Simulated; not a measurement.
**Single-point calculation of Sn$_{3}$C**

Sn$_{3}$C (4 atoms in the cell), computed with DFT PBE, scalar-relativistic, plane waves, PAW, no spin polarisation.

The structure was made by swapping elements on the sites of another compound; it need not be a known phase. It belongs to a series of runs on one base structure; here: Li3N type (P6/mmm, No. 191).

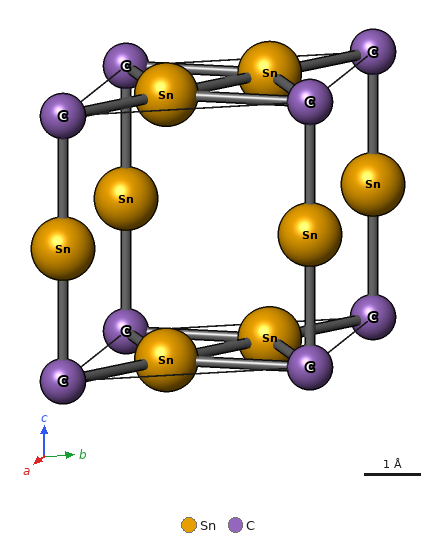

*The structure as given in the input (ball-and-stick view of the cell of the calculation, seen slightly off an axis).*

Near neighbours in the crystal (not all of them lie inside the picture): Sn has 2 C at 2.42 Å; Sn has 3 C at 2.65 Å and 3 Sn at 2.65 Å; C has 8 Sn at 2.42 to 2.65 Å.

## Input
```yaml
crystal:
  lattice:
    - [4.5951178838, 0.0, 0.0]
    - [-2.2975589419, 3.9794888209, 0.0]
    - [0.0, 0.0, 4.8496700861]
  atoms:
    - { symbol: Sn, position: [0.0, 0.0, 0.5] }
    - { symbol: Sn, position: [0.3333333333, 0.6666666667, 0.0] }
    - { symbol: Sn, position: [0.6666666667, 0.3333333333, 0.0] }
    - { symbol: C, position: [0.0, 0.0, 0.0] }
basis:
  ecutwfc: 420
kpoints:
  mp_grid: { grid: [6, 6, 4] }
hamiltonian:
  xc: pbe
scf:
  occupations: { method: gaussian, width: 0.1 }
  lower_state_search: "off"
output:
  forces: true
  stress: true
  eigenvalues: true
```

Run as:
```bash
dft run input.yaml --threads 1 --pin off --max-ram 2560MiB --backend cpu --events-out ev --progress --plain --runs-dir out
```

## The program's output
```
Engine: dft, x86_64-unknown-linux-gnu
Pseudopotentials: kind: paw
Pseudopotential: Sn, paw, valence charge 14, recommended cutoff 420 eV (normal), Sn.paw
Pseudopotential: C, paw, valence charge 4, recommended cutoff 420 eV (normal), C.paw
Functional definition: PBE
  parameter kappa = 0.804
  parameter beta = 0.06672455060314922
  exchange = pbe_x(kappa = kappa, mu = beta*pi^2/3)
  correlation = pbe_c(beta = beta)
Crystal: 4 atoms, lattice volume = 88.682 Å³
Basis set: ecut = 420 eV, 1739 PW (Γ), exchange–correlation on 64×64×72 points (8 copies of the dense FFT grid, shifted against one another)
Bands: 28, of which v1, the nominal top of the filled ones, is band 23 counted from 1 (22 counted from 0)
Symmetry: 24 space group operations
Space group: P6/mmm (ITA 191), of the structure as read, at distance tolerance 4.5e-5 Å
k-points: 21 of 144
Non-local potential: Sn, projectors of the file, l = 0: 2, l = 1: 2, l = 2: 2, l = 3: 2
Non-local potential: C, projectors of the file, l = 0: 2, l = 1: 2, l = 2: 1
PAW form: soft (Blöchl's): semilocal exchange-correlation on the pseudo side does not see the compensation charge
PAW one-centre angular grid: Sn, 590 points (default); XC on 64 Gauss nodes
PAW one-centre angular grid: C, 110 points (default); XC on 64 Gauss nodes
Initial density: superposition of atomic densities (neutral atoms: chi_scale 0, normalization atom), corrected by the library's trained network
Initial wavefunctions: pseudopotential atomic-orbital guess
Functional: x = pbe(κ = 0.804, μ = 0.2195149727645171), c = pbe(β = 0.06672455060314922)
SCF iter   1: F=—  HF=-18317.591715 eV  |F-HF|=—  |Δ(HF+E_count)|=         —  Δρ=3.92e-3  dr2=3.00e-2  ethr=1.77e-3  ⟨swp⟩=6.9  Hψ=2750  notcnv=0
preconditioner: auto → Kerker (q_TF=auto, 2.446 Å⁻¹)  [metal: Δε(μ)=0.080 eV  Ē_g=18.139 eV  σ=0.100 eV  W_gap=0.38  n_scr=20 (ndim 8)  ℏωp=26.7 eV  f_vac=0.000  D(μ)=4.85/eV (n_scr^D=52)]
SCF iter   2: F=—  HF=-18317.589114 eV  |F-HF|=—  |Δ(HF+E_count)|=   2.60e-3  Δρ=2.59e-3  dr2=1.53e-2  ethr=6.53e-5  ⟨swp⟩=1.0  Hψ=756  notcnv=0
SCF iter   3: F=—  HF=-18317.585916 eV  |F-HF|=—  |Δ(HF+E_count)|=   3.20e-3  Δρ=4.68e-4  dr2=4.62e-4  ethr=3.33e-5  ⟨swp⟩=2.0  Hψ=695  notcnv=0
SCF iter   4: F=—  HF=-18317.585852 eV  |F-HF|=—  |Δ(HF+E_count)|=   6.43e-5  Δρ=1.66e-4  dr2=1.98e-5  ethr=1.00e-6  ⟨swp⟩=2.0  Hψ=740  notcnv=0
SCF iter   5: F=—  HF=-18317.585846 eV  |F-HF|=—  |Δ(HF+E_count)|=   5.55e-6  Δρ=4.51e-5  dr2=3.64e-6  ethr=4.30e-8  ⟨swp⟩=2.3  Hψ=1050  notcnv=0
SCF iter   6: F=—  HF=-18317.585846 eV  |F-HF|=—  |Δ(HF+E_count)|=   4.02e-7  Δρ=1.73e-5  dr2=5.50e-7  ethr=7.91e-9  ⟨swp⟩=2.0  Hψ=1060  notcnv=0
SCF iter   7: F=-18317.585846 eV  HF=-18317.585846 eV  |F-HF|=1.27e-8  |Δ(HF+E_count)|=   1.33e-8  Δρ=4.69e-6  dr2=3.63e-8  ethr=2.17e-10  ⟨swp⟩=7.6  Hψ=2499  notcnv=0
SCF 1 converged in 7 iterations: F = -18317.585846 eV  dr2 = 3.63e-8
  greatest PAW one-centre occupation: 0.992 electrons in one spin orbital (limit 2), on the Sn atom at site 0 (counted from 0), in its partial waves of l = 2
SCF converged after 7 iterations
Free energy (F): -18317.585846 eV
Harris-Foulkes:  -18317.585846 eV  (|F-HF|=1.27e-8)
Internal energy: -18317.560223 eV  (E = F + TS)
E sigma→0 (E₀):  -18317.573034 eV
Entropy (-TS):   -0.025623 eV (-6.406 meV/atom)
Fermi energy:    10.676990 eV
--- Per-component energies (eV) ---
  E_band       = -238.586122
  E_kinetic    = 645.714236
  E_local      = -2920.947155  (includes V_loc(G=0)·N_el)
  E_nonlocal   = -68.496623
  E_hartree    = 1760.444931
  E_xc         = -1197.158366
  E_vxc        = -349.263039  (∫ρ·V_xc dr)
  E_paw        = -12504.442592  (= ΣΔE_a)
  E_vpaw       = -1066.479234  (= ΣTr[D̂ρ^β])
  E_aug_tail   = 0.000002  (compensation charges beyond the density's cutoff)
  E_ewald      = -4032.674655
  E_smearing   = -0.025623  (= −TS)
  E_closure    = 0.000000  (closes the sum)
  Σ components = -18317.585846   (vs F -18317.585846, Δ=0.00e0)
--- Forces (eV/Å), atoms counted from 1 ---
  atom   1  Sn     0.00000000    -0.00000000     0.00000000
  atom   2  Sn     0.00000000     0.00000000     0.00000000
  atom   3  Sn     0.00000000     0.00000000     0.00000000
  atom   4  C      0.00000000     0.00000000     0.00000000
  max |Σ_I F_I| component: 2.78e-17 eV/Å
--- Stress (GPa, compression-positive) ---
       17.844786       0.000000       0.000000
       -0.000000      17.844786       0.000000
        0.000000       0.000000       0.822369
  P = ⅓ Tr σ = 12.1706 GPa (121.706 kbar)
--- Band table (eV; the first three rows and the last of 21) ---
  k-point 0: bands = ["-11.1863", "-11.1245", "-11.1245", "-11.0255", "-11.0255", "-10.9475", "-10.9475", "-10.8652", "-10.8652", "-10.8445", "-10.8445", "-10.8382", "-10.7239", "-10.7239", "-10.6793", "-2.3567", "4.2654", "5.3934", "5.6255", "7.5085", "7.5085", "8.9564", "8.9564", "9.1713", "11.3586", "13.4290", "13.4290", "15.6504"]
  k-point 1: bands = ["-11.1807", "-11.1245", "-11.1245", "-11.0387", "-11.0387", "-10.9345", "-10.9345", "-10.8899", "-10.8899", "-10.8361", "-10.8114", "-10.8114", "-10.7335", "-10.7335", "-10.6780", "-2.1847", "3.0227", "4.3426", "7.7164", "7.7164", "8.8686", "9.0398", "9.0398", "9.3189", "10.8057", "12.5672", "12.5673", "14.6468"]
  k-point 2: bands = ["-11.1750", "-11.1244", "-11.1244", "-11.0491", "-11.0491", "-10.9242", "-10.9242", "-10.9024", "-10.9024", "-10.8340", "-10.7838", "-10.7838", "-10.7499", "-10.7499", "-10.6767", "-1.9746", "2.0412", "4.3698", "7.9689", "7.9689", "9.1287", "9.1287", "9.4916", "10.3702", "11.8330", "11.8330", "11.9876", "13.8892"]
  k-point 20: bands = ["-11.4373", "-11.1856", "-11.1856", "-11.0732", "-10.9473", "-10.9473", "-10.8898", "-10.8898", "-10.8455", "-10.8455", "-10.8286", "-10.7102", "-10.7036", "-10.7036", "-10.4892", "-0.2021", "2.1200", "2.1200", "3.1991", "7.7124", "7.7124", "10.0855", "10.7966", "10.7966", "12.3347", "14.9381", "15.0522", "15.0522"]
```

## Key numbers

- outcome: converged
- space group (tolerance 0.01 Å): P6/mmm (191)
- electrons treated: 46
- free energy: −18317.5858 eV
- Fermi energy: 10.677 eV
- gap on the k-point mesh: none (metallic)
- pressure: 12.17 GPa
- largest force (length of the vector): under 0.001 eV/Å
- hardware: 1 thread of Intel Xeon (Granite Rapids), 192 GiB of memory available, shared host
- wall time: 1.6 s
- peak memory: 0.4 GiB
